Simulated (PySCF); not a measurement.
**C3H10FNSi2: NMR shielding calculation**

The run: NMR shielding calculation of C3H10FNSi2. Method and program: GIAO PBE0/pcSseg-1 NMR shielding, non-relativistic, gas phase (PySCF 2.14.0).

The geometry comes from this level: GFN2-xTB, coordinate held. Figures and captions count atoms from 1; the log counts them from 0 in places.

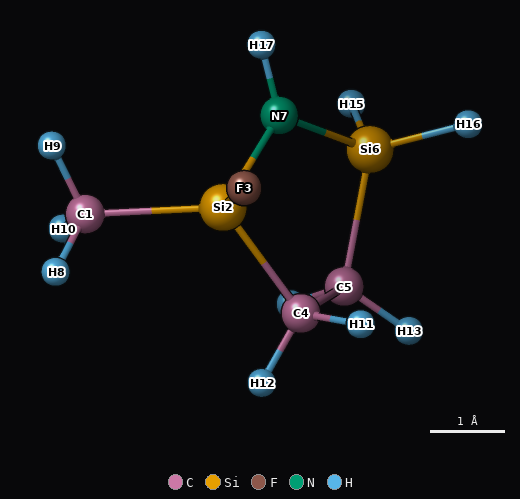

The structure as given in the input (ball-and-stick view, seen at a tilt; atoms are numbered from 1 in the order of the input). Bond lengths as drawn: C–C 1.53 Å, C–H 1.08 to 1.09 Å, C–Si 1.89 to 1.90 Å, F–Si 1.63 Å, H–N 1.00 Å, H–Si 1.47 Å and N–Si 1.73 Å.

Summary:

```tsv
quantity	value
outcome	converged
total energy	−853.466351 hartree
HOMO	−7.40 eV
LUMO	0.65 eV
dipole moment	1.85 D
isotropic shielding, C	176.6 to 187.4 ppm
isotropic shielding, Si	326.3 to 377.2 ppm
isotropic shielding, F	321.0 ppm
isotropic shielding, N	229.3 ppm
isotropic shielding, H	26.7 to 31.8 ppm
hardware	1 CPU thread, shared host
wall time	32 s
peak memory	0.84 GiB
```

Input:
```
{"job": {"kind": "nmr", "xc": "PBE0", "basis": "pcSseg-1", "every": 1, "pop": false}, "charge": 0, "multiplicity": 1}
C      2.502641     0.048761     0.072467
Si     0.782312     0.343085    -0.655755
F      1.030488     1.000912    -2.126537
C     -0.429487    -1.108068    -0.794141
C     -1.432629    -1.027916     0.364755
Si    -1.771265     0.800425     0.767516
N     -0.230922     1.406713     0.250654
H      3.086690    -0.597715    -0.575067
H      3.039948     0.987324     0.168918
H      2.457417    -0.411751     1.053390
H     -0.967186    -1.010334    -1.738458
H      0.052615    -2.085659    -0.812556
H     -2.337860    -1.585992     0.125258
H     -0.997968    -1.509448     1.242530
H     -1.953844     1.070449     2.196738
H     -2.871673     1.368417    -0.020117
H      0.047540     2.350987     0.449147
```

The first line tells a small driver script what to run in PySCF; the rest is the geometry in Å.

Run as:
```bash
OMP_NUM_THREADS=1 python <driver script> task.json out
```

What the program printed:
```
coarse grid: 14856 points
cycle   1  E = -853.3082703638  dE =  6.007e-01  |g| = 7.590e-01  |ddm| = 3.724e+00
cycle   2  E = -853.2311857541  dE =  7.708e-02  |g| = 1.017e+00  |ddm| = 1.377e+00
cycle   3  E = -853.4220086530  dE = -1.908e-01  |g| = 7.949e-02  |ddm| = 8.405e-01
cycle   4  E = -853.4231434235  dE = -1.135e-03  |g| = 3.026e-02  |ddm| = 8.545e-02
cycle   5  E = -853.4233530991  dE = -2.097e-04  |g| = 5.275e-03  |ddm| = 2.701e-02
cycle   6  E = -853.4233587040  dE = -5.605e-06  |g| = 1.972e-03  |ddm| = 6.240e-03
final grid: 133792 points
cycle   7  E = -853.4663307526  dE = -2.642e-05  |g| = 8.878e-03  |ddm| = 2.096e-02
cycle   8  E = -853.4663178435  dE =  1.291e-05  |g| = 1.147e-02  |ddm| = 1.687e-02
cycle   9  E = -853.4663504276  dE = -3.258e-05  |g| = 8.953e-04  |ddm| = 9.689e-03
cycle  10  E = -853.4663505586  dE = -1.310e-07  |g| = 2.864e-04  |ddm| = 8.342e-04
cycle  11  E = -853.4663505722  dE = -1.358e-08  |g| = 5.303e-05  |ddm| = 2.237e-04
cycle  12  E = -853.4663505727  dE = -4.973e-10  |g| = 2.659e-05  |ddm| = 6.878e-05
```

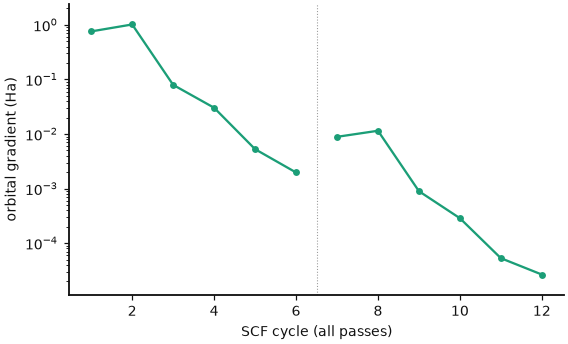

Convergence of the self-consistent field: orbital gradient against the SCF cycle. The dotted line marks the change from a coarse to the final integration grid. The first 6 cycles use a coarse grid, the final grid takes over at cycle 7, and the field converges after 12 cycles in all.

```
converged SCF energy = -853.4663505727

GIAO shielding tensors (ppm)
atom      isotropic    diamagn.    paramagn.     s11        s22        s33       span
  0 C      187.373     255.861     -68.488    178.361    187.728    196.030     17.670
  1 Si     326.252     879.295    -553.043    309.842    322.663    346.250     36.408
  2 F      320.992     469.344    -148.351    275.855    325.788    361.334     85.478
  3 C      176.584     256.281     -79.697    168.070    178.846    182.836     14.766
  4 C      179.654     252.740     -73.086    165.265    180.147    193.550     28.285
  5 Si     377.229     880.349    -503.120    347.314    361.279    423.095     75.781
  6 N      229.256     327.304     -98.048    191.720    225.476    270.572     78.852
  7 H       31.414      29.731       1.683     26.974     28.501     38.767     11.793
  8 H       31.320      29.650       1.669     26.850     28.751     38.358     11.508
  9 H       31.777      32.508      -0.731     27.266     29.923     38.142     10.876
 10 H       30.861      32.156      -1.296     25.930     28.751     37.901     11.972
 11 H       30.656      32.291      -1.634     25.800     28.565     37.604     11.804
 12 H       30.566      29.984       0.582     25.075     27.791     38.831     13.756
 13 H       30.792      32.314      -1.522     26.017     28.353     38.006     11.988
 14 H       26.842      29.057      -2.216     23.330     24.351     32.844      9.514
 15 H       26.724      29.026      -2.302     23.019     24.036     33.117     10.097
 16 H       31.164      32.081      -0.917     23.083     27.560     42.849     19.766
```

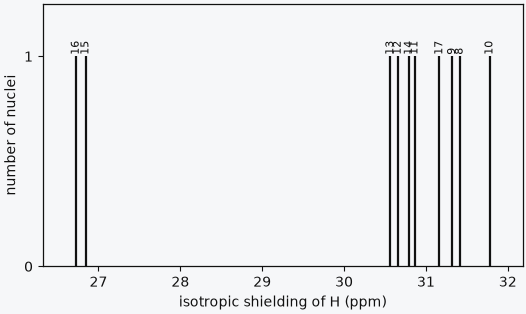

Isotropic shieldings of the hydrogen nuclei in this fixed geometry, labelled by atom number; shielding grows to the right, so chemical shift grows to the left. The least shielded is H16 (26.7 ppm), the most shielded H10 (31.8 ppm).

Hardware: one thread of Intel Xeon Platinum 8259CL. The machine was shared with other jobs.
